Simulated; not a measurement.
# CH₇N₂OY: what the fields show

The calculation's input:

```
crystal:
  periodic: [false, false, false]
  atoms:
    - {symbol: C, position_ang: [-1.349078, -0.754767, 2.163953]}
    - {symbol: O, position_ang: [-0.646073, -0.367736, 1.036341]}
    - {symbol: Y, position_ang: [0.381853, 0.212471, -0.611689]}
    - {symbol: N, position_ang: [1.509808, 2.051457, -0.616539]}
    - {symbol: N, position_ang: [0.367242, -0.998809, -2.396541]}
    - {symbol: H, position_ang: [-1.540186, 0.095593, 2.832770]}
    - {symbol: H, position_ang: [-2.321569, -1.193039, 1.901410]}
    - {symbol: H, position_ang: [-0.796311, -1.508144, 2.741217]}
    - {symbol: H, position_ang: [2.053713, 2.426405, -1.385574]}
    - {symbol: H, position_ang: [1.608802, 2.715864, 0.141867]}
    - {symbol: H, position_ang: [0.844723, -0.799808, -3.268431]}
    - {symbol: H, position_ang: [-0.112944, -1.879507, -2.538793]}
basis:
  gaussian: {orbitals: def2-TZVPP}
hamiltonian: {xc: pbe0, dispersion: d4}
output: {orbitals: {seedname: orbitals}}
```

Launched as:

```sh
dft run in.yaml --threads 4 --pin off --events-out ev --progress --plain --max-ram 10444MiB
```

Geometry: PBE0-D4/def2-TZVP; core potentials replace the inner electrons of Y.

Computed with RKS PBE0-D4/def2-TZVPP.

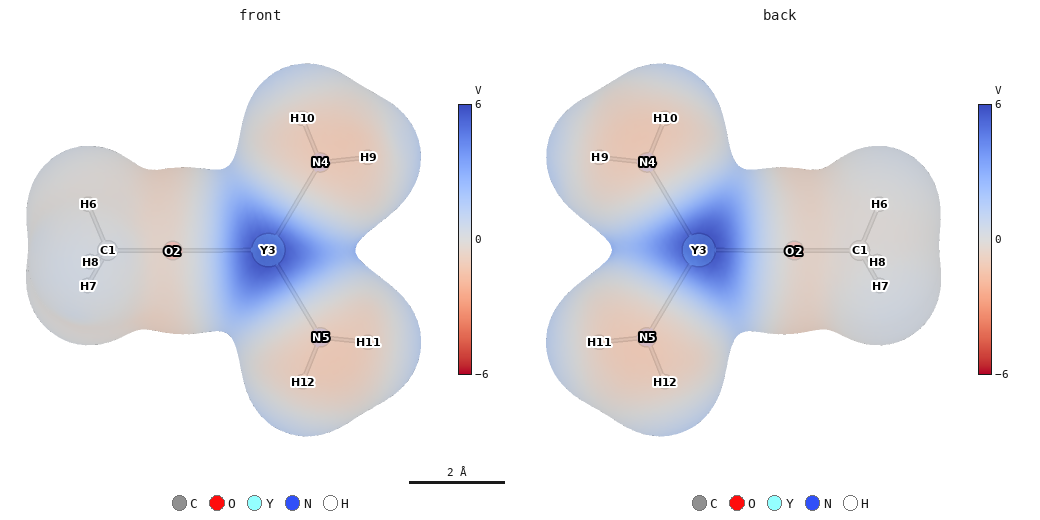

Figure 1. The electrostatic potential painted on the density surface at 0.002 e/bohr³, seen from the front and from behind; the colour scale runs from red (negative) to blue (positive).

**Describe the electrostatic potential map.**

The most negative region (about −1.1 V, or −25 kcal/mol for a unit charge) lies over N4 and N5, the most positive (about +5.7 V, or +131 kcal/mol for a unit charge) over Y3.

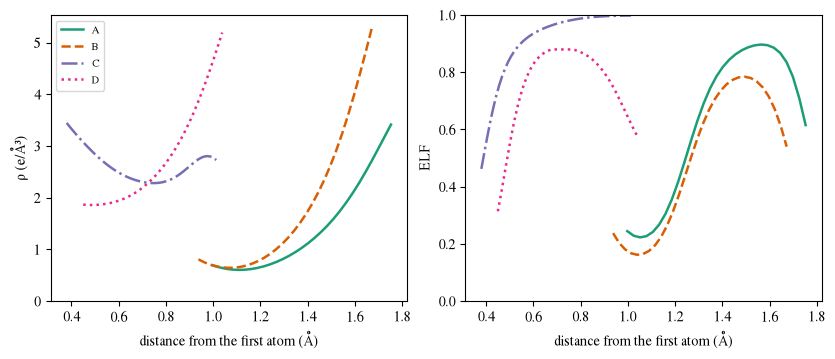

Figure 2. Electron density and ELF along straight lines between neighbouring atoms. The curves leave out the atomic cores.

**Which curve belongs to which contact (C–O, N–H, Y–N and Y–O)? The first atom named is at distance zero.**

Curve A: Y–N (2.16 Å): ρ is about 0.61 e/Å³ halfway; the ELF peaks at about 0.90 in the valence shell of N, 0.6 Å from its nucleus, and drops to about 0.20 between the two atoms (a largely ionic contact). Curve B: Y–O (2.03 Å): ρ is about 0.67 e/Å³ halfway; the ELF peaks at about 0.80 in the valence shell of O, 0.5 Å from its nucleus, and drops to about 0.15 between the two atoms: a largely ionic contact. Curve C: N–H (1.01 Å): the density is about 2.8 e/Å³ at the midpoint; the ELF climbs to about 1 towards the hydrogen, as it does in any bond to H: an ordinary covalent bond to hydrogen. Curve D: C–O (1.38 Å): ρ is about 2.2 e/Å³ halfway, with its minimum of 1.9 e/Å³ about 0.5 Å from C; the ELF peaks at about 0.90 between the atoms: a shared but strongly polarised pair.

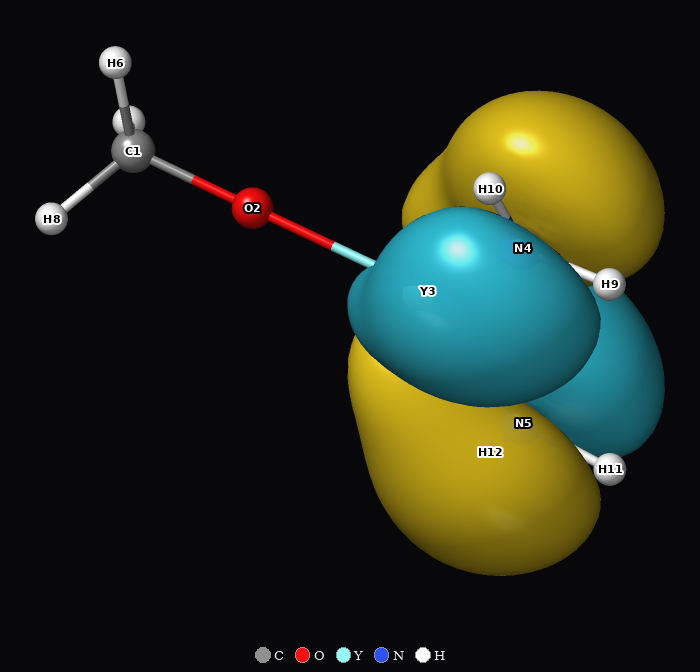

Figure 3. The HOMO−1 at ±0.08 Å⁻³ᐟ² (yellow and cyan are the two phases), seen at an oblique angle.

**Where does this orbital lie, and at what energy?**

Its weight (Hirshfeld) is mainly on N4 (about 35 %), N5 (about 35 %) and Y3 (about 20 %). Its energy is −6.62 eV.

Cost: a run of the PBE0-D4/def2-TZVPP single point behind this (12 atoms in its input) took 8.5 s on 4 threads of AMD EPYC. The host was shared with other jobs. The program was a development build.
